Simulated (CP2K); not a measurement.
# Sulfur dioxide: bond lengths and angles

Sulfur dioxide (SO₂), its geometry optimised with PBE in CP2K.

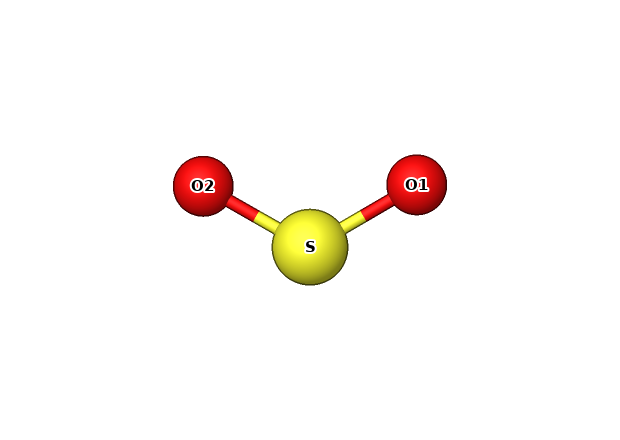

| bond | length (Å) |
| --- | --- |
| O1–S | 1.454 |
| S–O2 | 1.454 |

| angle | degrees |
| --- | --- |
| O1–S–O2 | 120.0 |

The run (CP2K, relaxation, PBE, O2S, 3 atoms, basis TZV2P-MOLOPT) took 17 s on 2 threads of Arm Neoverse V2, shared host.
